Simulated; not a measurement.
## C$_{2}$H$_{5}$ClSi (charge +1): geometry relaxation

C$_{2}$H$_{5}$ClSi, charge +1, multiplicity 2, computed with HF/STO-3G, UHF.

The geometry was optimised with HF/STO-3G. Figures and captions count atoms from 1; the log counts them from 0 in places.

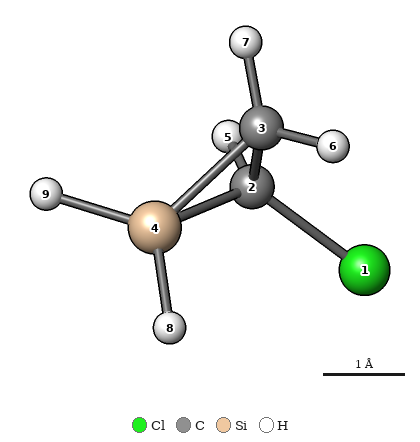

Fig. 1: The structure as given in the input (ball-and-stick view, seen at a tilt; atoms are numbered from 1 in the order of the input).

**Input**
```yaml
crystal:
  periodic: [false, false, false]
  atoms:
    - {symbol: Cl, position_ang: [-0.636561, -0.426059, -2.283301]}
    - {symbol: C, position_ang: [-0.458486, 0.361700, -0.664149]}
    - {symbol: C, position_ang: [0.930109, 0.282776, 0.014556]}
    - {symbol: Si, position_ang: [-0.403378, -0.573601, 0.897785]}
    - {symbol: H, position_ang: [-0.898608, 1.351388, -0.707956]}
    - {symbol: H, position_ang: [1.667547, -0.304633, -0.511842]}
    - {symbol: H, position_ang: [1.332397, 1.227475, 0.349555]}
    - {symbol: H, position_ang: [-0.450863, -1.990472, 0.846517]}
    - {symbol: H, position_ang: [-0.993357, 0.025226, 2.041635]}
basis:
  gaussian:
    orbitals: STO-3G
relax: {}
magnetization:
  spin_polarized: true
  initial_magnetization: 1
total_charge: 1
hamiltonian:
  xc: hf
```

Launched with:
```bash
dft run job.yaml --threads 1 --pin off --max-ram 3480MiB --events-out events.jsonl --progress --plain --runs-dir runs
```

**Log**
```
The last accepted step is kept in runs//last_step.txt (removed where the run ends without a failure and the disk answers)
Functional definition: HF
  name "HF"
  exchange = exact_x
  correlation = 0
449 factors; integrals over basis functions are off by at most 1.3e-5 eV
mean field evaluation 1: about -22245.2979 eV, gradient 1.4e1 eV
mean field evaluation 2: about -22245.3839 eV, gradient 1.4e1 eV
mean field evaluation 4: about -22247.4754 eV, gradient 1.5e0 eV
mean field evaluation 8: about -22247.5349 eV, gradient 2.4e-1 eV
mean field evaluation 16: about -22245.0144 eV, gradient 1.2e1 eV
mean field evaluation 32: about -22247.3091 eV, gradient 6.3e-1 eV
mean field evaluation 64: about -22247.4364 eV, gradient 4.4e-1 eV
mean field -22247.54742366 eV, -817.5822878903 hartree, gradient 5.4e-5 eV, S^2 0.762564; 1 other end points of the search recorded, 0 dependent functions left out
the calculation of the forces begins
reference -22247.54742366 eV, -817.5822878903 hartree; 24, 23 occupied and 9, 10 virtual orbitals, 449 factors
relax step   1: F+E_penalty+E_count = -22247.54742366 eV  Δ(F+E_penalty+E_count) = +0.000e0 eV  max|allowed force component| = 6.291e0 eV/Å  Δτ_max = 0.0000 Å  (115 SCF iters, accepted)
these checks for a lower state are left out or cut short: starts, cluster_reference, orbital_swaps, neighbouring_geometries, increment
449 factors; integrals over basis functions are off by at most 2.8e-5 eV
mean field -22248.45130789 eV, -817.6155050232 hartree, gradient 2.7e-5 eV, S^2 0.769252; 0 other end points of the search recorded, 0 dependent functions left out
[... from here on the field's lines of each further geometry are left out, up to the last ...]
relax step   2: F+E_penalty+E_count = -22248.45130789 eV  Δ(F+E_penalty+E_count) = -9.039e-1 eV  max|allowed force component| = 3.359e0 eV/Å  Δτ_max = 0.1950 Å  (35 SCF iters, accepted)
relax step   3: F+E_penalty+E_count = -22248.75809874 eV  Δ(F+E_penalty+E_count) = -3.068e-1 eV  max|allowed force component| = 2.044e0 eV/Å  Δτ_max = 0.0873 Å  (37 SCF iters, accepted)
relax step   4: F+E_penalty+E_count = -22248.88278281 eV  Δ(F+E_penalty+E_count) = -1.247e-1 eV  max|allowed force component| = 7.865e-1 eV/Å  Δτ_max = 0.0878 Å  (36 SCF iters, accepted)
relax step   5: F+E_penalty+E_count = -22248.87763820 eV  Δ(F+E_penalty+E_count) = +5.145e-3 eV  max|allowed force component| = 6.825e-1 eV/Å  Δτ_max = 0.1147 Å  (36 SCF iters, rejected (line search))
relax step   6: F+E_penalty+E_count = -22248.90918201 eV  Δ(F+E_penalty+E_count) = -2.640e-2 eV  max|allowed force component| = 7.394e-2 eV/Å  Δτ_max = 0.0559 Å  (37 SCF iters, accepted)
relax step   7: F+E_penalty+E_count = -22248.91297381 eV  Δ(F+E_penalty+E_count) = -3.792e-3 eV  max|allowed force component| = 1.227e-1 eV/Å  Δτ_max = 0.0452 Å  (28 SCF iters, accepted)
relax step   8: F+E_penalty+E_count = -22248.91385719 eV  Δ(F+E_penalty+E_count) = -8.834e-4 eV  max|allowed force component| = 5.502e-2 eV/Å  Δτ_max = 0.0215 Å  (30 SCF iters, accepted)
relax step   9: F+E_penalty+E_count = -22248.91422559 eV  Δ(F+E_penalty+E_count) = -3.684e-4 eV  max|allowed force component| = 4.126e-2 eV/Å  Δτ_max = 0.0112 Å  (30 SCF iters, accepted)
relax step  10: F+E_penalty+E_count = -22248.91422788 eV  Δ(F+E_penalty+E_count) = -2.284e-6 eV  max|allowed force component| = 3.974e-2 eV/Å  Δτ_max = 0.0024 Å  (31 SCF iters, accepted)
relax step  11: F+E_penalty+E_count = -22248.91420007 eV  Δ(F+E_penalty+E_count) = +2.780e-5 eV  max|allowed force component| = 6.826e-2 eV/Å  Δτ_max = 0.0107 Å  (31 SCF iters, rejected (line search))
relax step  12: F+E_penalty+E_count = -22248.91434136 eV  Δ(F+E_penalty+E_count) = -1.135e-4 eV  max|allowed force component| = 1.839e-2 eV/Å  Δτ_max = 0.0053 Å  (31 SCF iters, accepted)
the calculation of the forces begins
reference -22248.91439999 eV, -817.6325233437 hartree; 24, 23 occupied and 9, 10 virtual orbitals, 449 factors
relax step  13: F+E_penalty+E_count = -22248.91439999 eV  Δ(F+E_penalty+E_count) = -5.863e-5 eV  max|allowed force component| = 5.182e-3 eV/Å  Δτ_max = 0.0094 Å  (31 SCF iters, accepted)
449 factors; integrals over basis functions are off by at most 2.1e-5 eV
mean field evaluation 160: about -22248.9144 eV, gradient 6.8e-5 eV
```

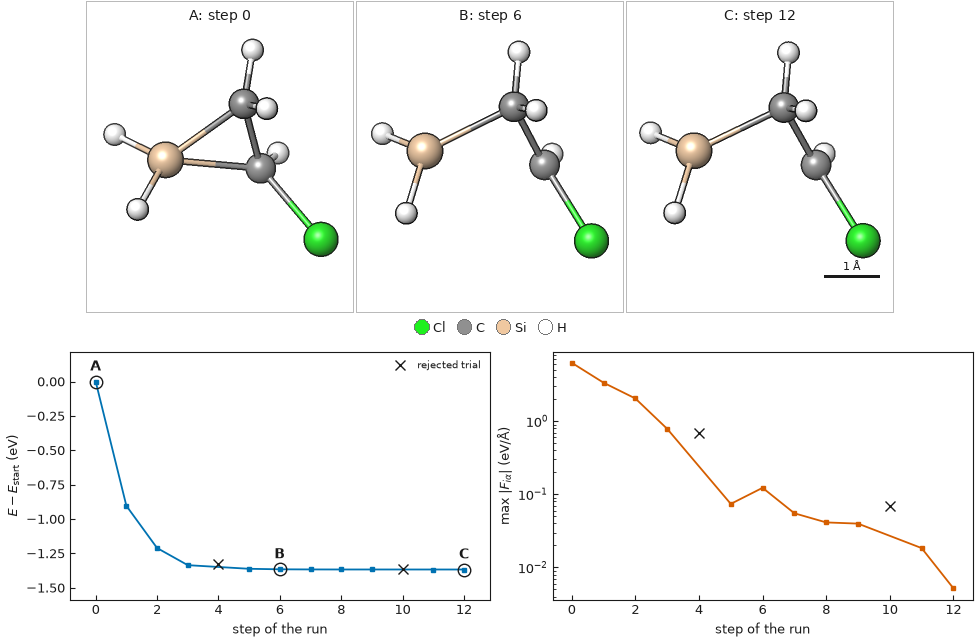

Fig. 2: Frames of the relaxation (ball-and-stick view, seen at a tilt) above the curves, on which the letters mark them (the first geometry is step 0 here and step 1 in the log).

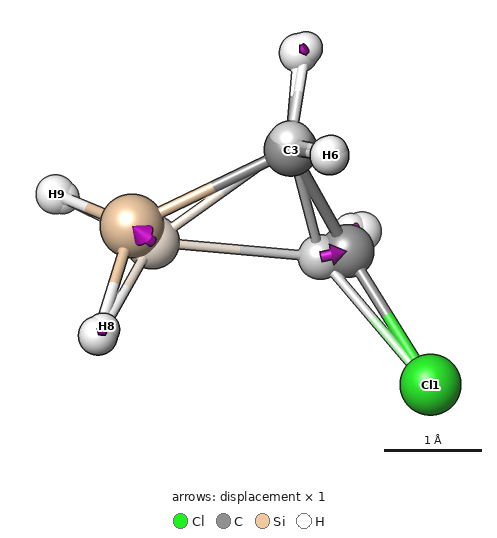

Fig. 3: Start (faint) and end (solid) with the displacements as pink arrows, at true length (ball-and-stick view, seen at a tilt). The two geometries are laid on each other by the best rigid fit. The atom that moves furthest after the best rigid fit is Si4 (0.32 Å). By element the largest moves are Si 0.32 Å, C 0.29 Å, H 0.14 Å, Cl 0.05 Å. Among the contacts that change: C2–Si4 1.821 → 2.357 Å, Cl1–C2 1.809 → 1.756 Å, C2–C3 1.548 → 1.523 Å, C3–Si4 1.814 → 1.837 Å. Bonds break: C2–Si4 (1.82 → 2.36 Å). Among the angles that change: C2–C3–Si4 65.0° → 88.6°, Cl1–C2–H5 108.7° → 116.3°, Si4–C3–H7 122.4° → 114.9°. The energy falls by 1.367 eV in 12 geometry steps. The largest force component goes from 6.3 to 0.0052 eV/Å. The line search rejected the trial steps at points 4, 10 (counted from 0) and went back. (Atoms are counted from 1 in the order of the input.)

```
mean field -22248.91439999 eV, -817.6325233437 hartree, gradient 1.2e-5 eV, S^2 0.779695; 1 other end points of the search recorded, 0 dependent functions left out
the calculation of the forces begins
reference -22248.91439999 eV, -817.6325233437 hartree; 24, 23 occupied and 9, 10 virtual orbitals, 449 factors
Total energy: -22248.91439999 eV, -817.6325233437 hartree
Atom 0 at    -0.627623    -0.439890    -2.330902 Å, force    -0.000909    -0.001904    -0.002897 eV/Å
Atom 1 at    -0.365309     0.520734    -0.884170 Å, force    -0.002668     0.003981     0.000824 eV/Å
Atom 2 at     0.855731     0.271155    -0.009283 Å, force     0.005182     0.000004     0.004495 eV/Å
Atom 3 at    -0.217468    -0.680032     1.138058 Å, force    -0.001583    -0.002356     0.000495 eV/Å
Atom 4 at    -0.940291     1.444152    -0.805439 Å, force    -0.000396     0.000658    -0.001487 eV/Å
Atom 5 at     1.619621    -0.316530    -0.510612 Å, force    -0.000091     0.000504    -0.000755 eV/Å
Atom 6 at     1.256312     1.194808     0.400007 Å, force     0.000436     0.000083    -0.001614 eV/Å
Atom 7 at    -0.500133    -2.056757     0.865022 Å, force     0.000256    -0.001177     0.000896 eV/Å
Atom 8 at    -0.992039     0.016160     2.120118 Å, force    -0.000226     0.000207     0.000043 eV/Å
Dipole moment:     0.157842    -0.017535     1.555741 e Å
```

**Trajectory as extended XYZ (Å, eV, eV/Å), 11 of the 13 frames kept, from step=1 to step=13**
```
9
Properties=species:S:1:pos:R:3:forces:R:3 step=1 energy=-22247.54742
Cl   -0.6366   -0.4261   -2.2833   -0.2726   0.2342   1.7399
C    -0.4585    0.3617   -0.6641    3.1858   2.5294  -6.2912
C     0.9301    0.2828    0.0146   -1.2859   0.3594  -1.4966
Si   -0.4034   -0.5736    0.8978    0.4920  -3.1494   5.4449
H    -0.8986    1.3514   -0.7080   -0.9275   0.2207   0.6318
H     1.6675   -0.3046   -0.5118   -0.1302  -0.6182  -0.0694
H     1.3324    1.2275    0.3496   -0.4230   0.3347   0.5140
H    -0.4509   -1.9905    0.8465   -0.2012  -0.2672  -0.4024
H    -0.9934    0.0252    2.0416   -0.4373   0.3565  -0.0710
9
Properties=species:S:1:pos:R:3:forces:R:3 step=2 energy=-22248.45131
Cl   -0.7799   -0.5240   -2.1946    0.6601   0.6183   1.1962
C    -0.3273    0.4323   -0.7308   -1.3509   1.6095  -3.3592
C     0.9801    0.3111   -0.0046   -0.0891   0.0503  -0.4093
Si   -0.3121   -0.5882    0.9295   -0.4075  -1.7023   3.0260
H    -0.9801    1.3442   -0.6634    0.9284  -0.8217   0.1947
H     1.7225   -0.3190   -0.4877   -0.0112   0.0574  -0.0163
H     1.3534    1.2443    0.4158   -0.0962  -0.0971  -0.0341
H    -0.4873   -2.0047    0.7511    0.1000   0.3252  -0.1569
H    -1.0806    0.0578    1.9676    0.2664  -0.0397  -0.4411
9
Properties=species:S:1:pos:R:3:forces:R:3 step=3 energy=-22248.75810
Cl   -0.7181   -0.5044   -2.2265    0.3361   0.5433   0.9151
C    -0.3390    0.4599   -0.7643   -1.0573   0.4243  -2.0443
C     0.9438    0.3019   -0.0183   -0.0596  -0.2520   0.3506
Si   -0.2929   -0.6225    1.0075    0.2857  -0.4542   0.9664
H    -0.9569    1.3738   -0.6810    0.3683  -0.4047   0.0737
H     1.6835   -0.3221   -0.5143    0.0164   0.0887   0.0434
H     1.3221    1.2317    0.4026    0.0227  -0.0907  -0.0300
H    -0.4815   -2.0247    0.7764   -0.0179   0.1649  -0.0763
H    -1.0723    0.0601    2.0008    0.1057  -0.0197  -0.1986
9
Properties=species:S:1:pos:R:3:forces:R:3 step=5 energy=-22248.87764 accepted=F
Cl   -0.6685   -0.5027   -2.2469    0.0811  -0.0824  -0.1255
C    -0.3363    0.5078   -0.8550   -0.6825   0.4874   0.0801
C     0.8760    0.2866    0.0120    0.2949  -0.2119  -0.3128
Si   -0.2255   -0.6712    1.1207    0.0707  -0.1184  -0.1035
H    -0.9121    1.4301   -0.7897   -0.0939   0.0444  -0.0262
H     1.6051   -0.2810   -0.5509    0.3950  -0.2668   0.3295
H     1.2879    1.2049    0.4163   -0.0499   0.1005   0.0282
H    -0.5051   -2.0376    0.8000    0.0020  -0.0080   0.0461
H    -1.0326    0.0170    2.0763   -0.0173   0.0552   0.0840
9
Properties=species:S:1:pos:R:3:forces:R:3 step=6 energy=-22248.90918
Cl   -0.6604   -0.4726   -2.2726    0.0074  -0.0055  -0.0581
C    -0.3568    0.5018   -0.8461   -0.0184  -0.0112  -0.0286
C     0.8885    0.2797   -0.0057   -0.0138  -0.0516   0.0152
Si   -0.2301   -0.6641    1.1033    0.0739   0.0261   0.0000
H    -0.9557    1.4076   -0.7476   -0.0127   0.0603  -0.0100
H     1.6447   -0.3139   -0.5111    0.0102   0.0080  -0.0043
H     1.2853    1.2065    0.3994   -0.0090   0.0052   0.0152
H    -0.5031   -2.0359    0.8056   -0.0185  -0.0212   0.0289
H    -1.0235    0.0446    2.0577   -0.0192  -0.0102   0.0417
9
Properties=species:S:1:pos:R:3:forces:R:3 step=7 energy=-22248.91297
Cl   -0.6406   -0.4499   -2.3063   -0.0003  -0.0410  -0.0481
C    -0.3648    0.5035   -0.8602   -0.0176   0.1227   0.0223
C     0.8739    0.2735   -0.0062    0.0225   0.0132  -0.0463
Si   -0.2220   -0.6695    1.1205   -0.0503  -0.0489   0.0395
H    -0.9500    1.4217   -0.7732    0.0270  -0.0418   0.0056
H     1.6328   -0.3155   -0.5131    0.0066  -0.0029   0.0118
H     1.2716    1.2006    0.3980   -0.0098   0.0001  -0.0051
H    -0.5027   -2.0442    0.8359    0.0050   0.0114   0.0201
H    -1.0094    0.0336    2.0872    0.0168  -0.0128   0.0003
9
Properties=species:S:1:pos:R:3:forces:R:3 step=8 energy=-22248.91386
Cl   -0.6324   -0.4417   -2.3223    0.0032  -0.0190  -0.0179
C    -0.3647    0.5103   -0.8723    0.0069   0.0550   0.0372
C     0.8672    0.2720   -0.0078   -0.0477   0.0043  -0.0419
Si   -0.2235   -0.6732    1.1258    0.0177  -0.0224   0.0399
H    -0.9488    1.4284   -0.7848    0.0190  -0.0217  -0.0035
H     1.6290   -0.3157   -0.5118    0.0028  -0.0121   0.0040
H     1.2652    1.1984    0.3975   -0.0055   0.0009   0.0081
H    -0.5036   -2.0507    0.8538    0.0010   0.0143  -0.0079
H    -0.9995    0.0260    2.1046    0.0026   0.0006  -0.0180
9
Properties=species:S:1:pos:R:3:forces:R:3 step=9 energy=-22248.91423
Cl   -0.6272   -0.4387   -2.3292   -0.0028  -0.0036  -0.0015
C    -0.3661    0.5149   -0.8781    0.0277  -0.0003   0.0151
C     0.8609    0.2706   -0.0084   -0.0090   0.0259  -0.0413
Si   -0.2188   -0.6769    1.1327   -0.0237  -0.0230   0.0334
H    -0.9457    1.4349   -0.7933   -0.0042   0.0054  -0.0054
H     1.6241   -0.3162   -0.5114    0.0014  -0.0070  -0.0023
H     1.2596    1.1964    0.3978    0.0017  -0.0004   0.0084
H    -0.5036   -2.0533    0.8609    0.0071   0.0013  -0.0043
H    -0.9944    0.0221    2.1117    0.0018   0.0018  -0.0020
9
Properties=species:S:1:pos:R:3:forces:R:3 step=11 energy=-22248.91420 accepted=F
Cl   -0.6264   -0.4379   -2.3318   -0.0035   0.0004   0.0062
C    -0.3663    0.5185   -0.8816    0.0157   0.0010  -0.0078
C     0.8576    0.2713   -0.0102   -0.0548  -0.0341   0.0453
Si   -0.2173   -0.6808    1.1400    0.0445   0.0431  -0.0683
H    -0.9407    1.4421   -0.8019   -0.0090   0.0034  -0.0007
H     1.6207   -0.3160   -0.5130    0.0020  -0.0068   0.0062
H     1.2575    1.1956    0.3982    0.0022  -0.0012   0.0038
H    -0.5013   -2.0570    0.8659    0.0024  -0.0048   0.0058
H    -0.9950    0.0181    2.1173    0.0006  -0.0010   0.0095
9
Properties=species:S:1:pos:R:3:forces:R:3 step=12 energy=-22248.91434
Cl   -0.6296   -0.4405   -2.3281    0.0008  -0.0091  -0.0108
C    -0.3647    0.5177   -0.8808    0.0060   0.0079   0.0184
C     0.8593    0.2713   -0.0087   -0.0023   0.0090  -0.0178
Si   -0.2181   -0.6781    1.1350   -0.0123  -0.0103   0.0109
H    -0.9431    1.4387   -0.7983   -0.0001   0.0038  -0.0029
H     1.6229   -0.3163   -0.5104    0.0004  -0.0027  -0.0024
H     1.2588    1.1962    0.3986    0.0007  -0.0008   0.0049
H    -0.5020   -2.0543    0.8611    0.0046  -0.0002  -0.0004
H    -0.9947    0.0191    2.1145    0.0021   0.0024   0.0002
9
Properties=species:S:1:pos:R:3:forces:R:3 step=13 energy=-22248.91440
Cl   -0.6276   -0.4399   -2.3309   -0.0009  -0.0019  -0.0029
C    -0.3653    0.5207   -0.8842   -0.0027   0.0040   0.0008
C     0.8557    0.2712   -0.0093    0.0052   0.0000   0.0045
Si   -0.2175   -0.6800    1.1381   -0.0016  -0.0024   0.0005
H    -0.9403    1.4442   -0.8054   -0.0004   0.0007  -0.0015
H     1.6196   -0.3165   -0.5106   -0.0001   0.0005  -0.0008
H     1.2563    1.1948    0.4000    0.0004   0.0001  -0.0016
H    -0.5001   -2.0568    0.8650    0.0003  -0.0012   0.0009
H    -0.9920    0.0162    2.1201   -0.0002   0.0002   0.0000
```

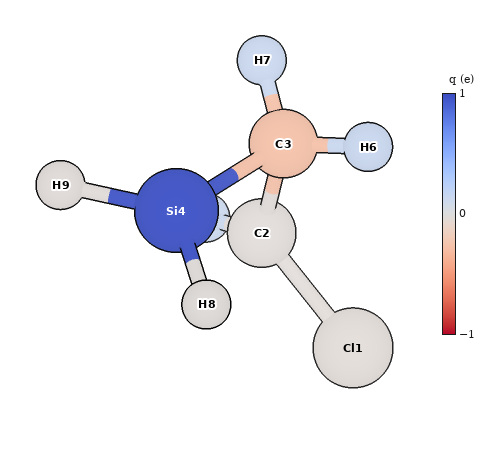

Fig. 4: Mulliken charges, as the colour of each atom (ball-and-stick view, seen at a tilt; atoms are numbered from 1 in the order of the input; Mulliken charges depend strongly on the basis). By element: Cl −0.04, C −0.28 to −0.03, Si +0.96 and H −0.03 to +0.15 e.

**Summary**

| quantity | value |
| --- | --- |
| outcome | converged |
| total energy | −817.632523 hartree |
| basis functions | 33 |
| largest force | 0.007 eV/Å |
| ⟨S²⟩ | 0.780 |
| SCF solution under orbital rotations | stable |
| hardware | 1 thread of AMD EPYC (Zen 5), 16 GiB of memory available, shared host |
| wall time | 5.7 s |
| peak memory | 0.12 GiB |
